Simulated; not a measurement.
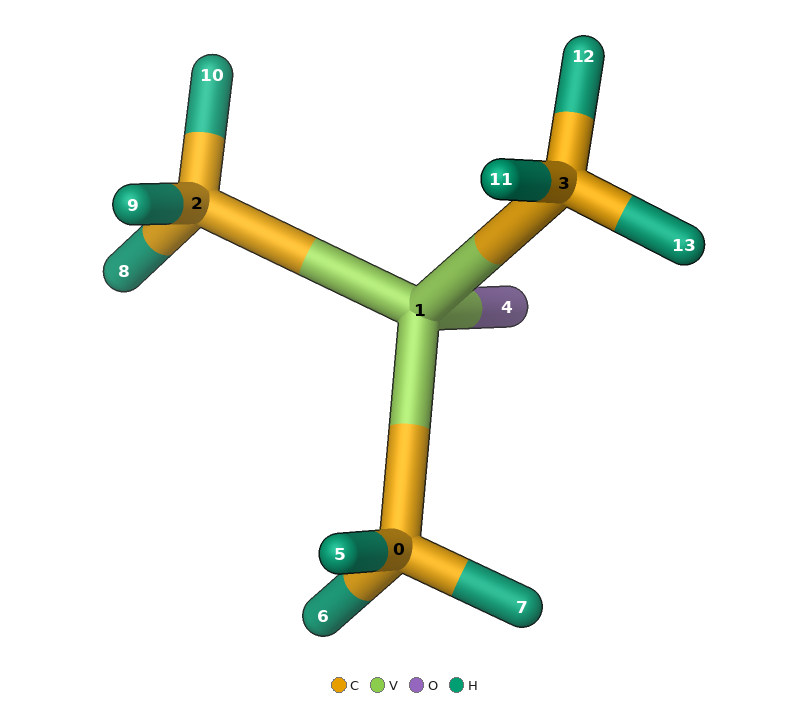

Starting geometry of the run. Atoms are numbered from 0, in the order of the input.

The calculation was set up as follows.

```yaml
crystal:
  periodic: [false, false, false]
  atoms:
    - {symbol: C, position_ang: [-1.501662, 1.191684, 0.002509]}
    - {symbol: V, position_ang: [0.260149, 0.275563, -0.270549]}
    - {symbol: C, position_ang: [1.248512, 0.045977, 1.458020]}
    - {symbol: C, position_ang: [0.043853, -1.467463, -1.236237]}
    - {symbol: O, position_ang: [1.123856, 1.199228, -1.175401]}
    - {symbol: H, position_ang: [-2.130367, 0.545236, 0.625012]}
    - {symbol: H, position_ang: [-1.344868, 2.151807, 0.501760]}
    - {symbol: H, position_ang: [-1.986434, 1.368965, -0.961067]}
    - {symbol: H, position_ang: [1.398136, 1.018730, 1.934102]}
    - {symbol: H, position_ang: [0.652437, -0.602104, 2.110141]}
    - {symbol: H, position_ang: [2.224394, -0.409727, 1.269885]}
    - {symbol: H, position_ang: [-0.526903, -2.146743, -0.593262]}
    - {symbol: H, position_ang: [1.021681, -1.899576, -1.463292]}
    - {symbol: H, position_ang: [-0.495683, -1.300776, -2.172921]}
basis:
  gaussian: {orbitals: def2-SVP}
hamiltonian: {xc: {name: r2SCAN}}
md: {timestep: 0.5 fs, n_steps: 30, ensemble: nvt_nose_hoover, temperature: 1000, initial_velocities: maxwell_boltzmann, seed: 478}
```

It was started with:

```sh
dft run in.yaml --threads 4 --pin off --events-out ev --progress --plain --max-ram 11315MiB
```

What the program printed (its end):

```
mean field -30981.70420025 eV, -1138.5566292059 hartree, gradient 1.1e-5 eV, S^2 0.000000; 0 other end points of the search recorded, 0 dependent functions left out
the calculation of the forces begins
reference -30981.70422870 eV, -1138.5566302512 hartree; 29, 29 occupied and 103, 103 virtual orbitals, 1521 factors
md step    29: t =    14.50 fs  T =   473.2 K  F+E_penalty+E_count = -30981.70420025 eV  E_kin = 0.733948 eV  conserved = -30980.97656670 eV  (37 SCF iters)
these checks for a lower state are left out or cut short: starts, cluster_reference, orbital_swaps, neighbouring_geometries, increment
1521 factors; their error is unknown
mean field -30981.68228047 eV, -1138.5558236688 hartree, gradient 1.2e-5 eV, S^2 0.000000; 0 other end points of the search recorded, 0 dependent functions left out
the calculation of the forces begins
reference -30981.68230886 eV, -1138.5558247123 hartree; 29, 29 occupied and 103, 103 virtual orbitals, 1521 factors
1521 factors; their error is unknown
mean field -30981.68228047 eV, -1138.5558236688 hartree, gradient 1.4e-5 eV, S^2 0.000000; 1 other end points of the search recorded, 0 dependent functions left out
the calculation of the forces begins
reference -30981.68230886 eV, -1138.5558247123 hartree; 29, 29 occupied and 103, 103 virtual orbitals, 1521 factors
md step    30: t =    15.00 fs  T =   459.2 K  F+E_penalty+E_count = -30981.68228047 eV  E_kin = 0.712213 eV  conserved = -30980.97677019 eV  (28 SCF iters)
Total energy: -30981.68230886 eV, -1138.5558247123 hartree
Atom 0 at    -1.438616     1.157713     0.042293 Å, force    -1.216973     1.388737     1.002768 eV/Å
Atom 1 at     0.258486     0.287930    -0.351130 Å, force     1.604373     0.557334     2.255879 eV/Å
Atom 2 at     1.253622    -0.057609     1.501168 Å, force    -0.171765    -0.135459    -0.133140 eV/Å
Atom 3 at     0.017797    -1.518240    -1.078169 Å, force    -1.119769    -0.813193    -1.585506 eV/Å
Atom 4 at     1.092476     1.350203    -1.161470 Å, force    -0.280556    -0.713252    -0.125241 eV/Å
Atom 5 at    -2.287349     0.519526     0.380545 Å, force     0.509423    -0.201030    -0.033592 eV/Å
Atom 6 at    -1.410750     2.063831     0.829195 Å, force     0.093774    -1.431797    -2.261667 eV/Å
Atom 7 at    -1.612828     1.347725    -1.069286 Å, force    -0.116672     0.727489     1.047724 eV/Å
Atom 8 at     1.552547     0.851821     2.081250 Å, force    -0.424665    -0.191479    -0.459936 eV/Å
Atom 9 at     0.403178    -0.585841     2.074256 Å, force     1.345791     0.263787    -0.567454 eV/Å
Atom 10 at     2.243026    -0.632885     1.390883 Å, force    -1.477676     0.205784     0.051183 eV/Å
Atom 11 at    -0.636761    -2.055768    -0.330132 Å, force     0.386574     0.441643    -0.465260 eV/Å
Atom 12 at     1.050880    -1.896059    -0.980084 Å, force     0.060693    -0.206706    -0.235909 eV/Å
Atom 13 at    -0.409057    -1.663656    -2.146716 Å, force     0.807448     0.108141     1.510153 eV/Å
Dipole moment:    -0.319334    -0.322458     0.174725 e Å
```

The calculation finished and met its thresholds.

The calculation behind this (14 atoms in its input) needed 33 s of wall time on 4 threads of AMD EPYC 9R45. The host was shared, so the time is rough. The program was a development build.
